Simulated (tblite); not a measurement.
Nudged elastic band of CH11N3Si3

CH11N3Si3, computed with GFN2-xTB climbing-image nudged elastic band, gas phase (tblite 0.8.0).

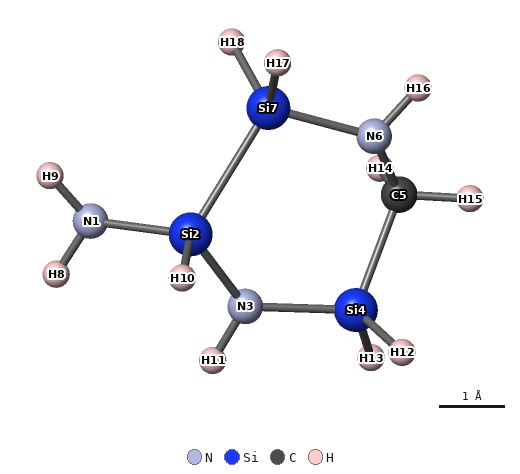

Fig. 1: The structure as given in the input (ball-and-stick view, seen at a tilt; atoms are numbered from 1 in the order of the input).

Input
```
{"job": {"xc": "GFN2-xTB", "basis": "xTB", "kind": "neb"}, "charge": 0, "multiplicity": 1}
N      2.763035    -0.232886     0.658998
Si     1.462967    -0.234898    -0.482465
N      0.377114    -1.464004     0.116590
Si    -1.333963    -1.478318    -0.081867
C     -2.019167     0.272906     0.240183
N     -1.369491     1.320705    -0.535074
Si     0.297871     1.729422    -0.389552
H      3.205529    -1.107360     0.894510
H      3.462032     0.487116     0.587352
H      1.920404    -0.681538    -1.824487
H      0.792310    -2.351870     0.349362
H     -1.741200    -1.901074    -1.431957
H     -1.881270    -2.398132     0.923524
H     -1.977933     0.495224     1.315327
H     -3.079937     0.260468    -0.024352
H     -1.992961     2.102770    -0.681695
H      0.491286     2.637693    -1.531687
H      0.614614     2.550094     0.805668
```

The first line tells a small driver script what to run in tblite; the rest is the geometry in Å.

Run on 1 CPU thread, shared host.

Launched with:
```bash
OMP_NUM_THREADS=1 python <driver script> task.json out
```

Log
```
image   E - E0 / eV
  0       0.0000
  1       0.0064
  2       0.0499
  3       0.0394
  4       0.0212
  5       0.0178
  6       0.0167
```

Key numbers

| quantity | value |
| --- | --- |
| outcome | converged |
| forward barrier | 0.050 eV |
| wall time | 1.8 s |
| peak memory | 0.19 GiB |

Hardware used: one thread of Arm Neoverse V2. The machine was shared with other jobs.
